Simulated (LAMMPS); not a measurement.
# Quenching a melt: amorphous 77Na₂O–23TiO₂ (mol %)

66 atoms are held at 4000 K as a melt and then, over the shaded 370 ps, cooled to 300 K at 10 K/ps at fixed volume, with the pair potential of Pedone and co-workers (2006) in LAMMPS; after 10 ps more at zero pressure the cell has 2.97 g/cm³. Dots are single snapshots, and so few atoms make the temperature jump about.

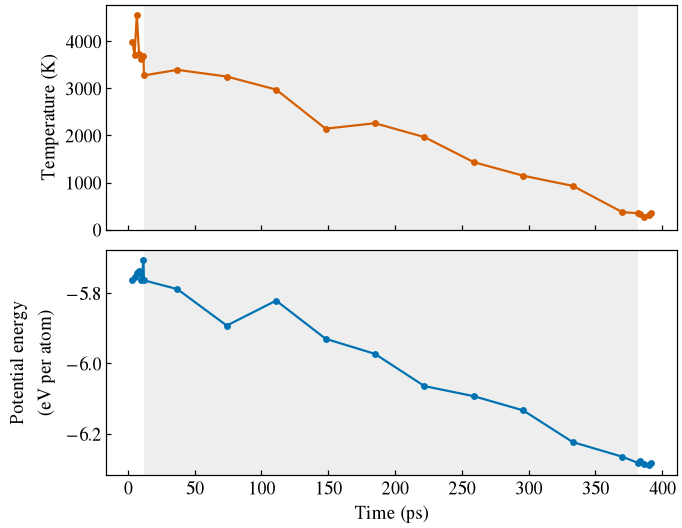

From the melt to the end the potential energy falls by 0.54 eV per atom. Atoms that swing about fixed places lose 3/2 k_B of it for each kelvin, 0.45 eV from the mean 3768 K of the melt to 316 K; the other 0.09 eV goes with the change of structure, and with the wider swings of a melt. 10 K/ps is 1 × 10¹³ K/s, far faster than a real melt is cooled.

Unless a measurement is named, the values are calculated.

Measured cost: 51 s on 1 thread of Arm Neoverse V2, shared host (LAMMPS, preparing the cell, Na34Ti5O27, 66 atoms).
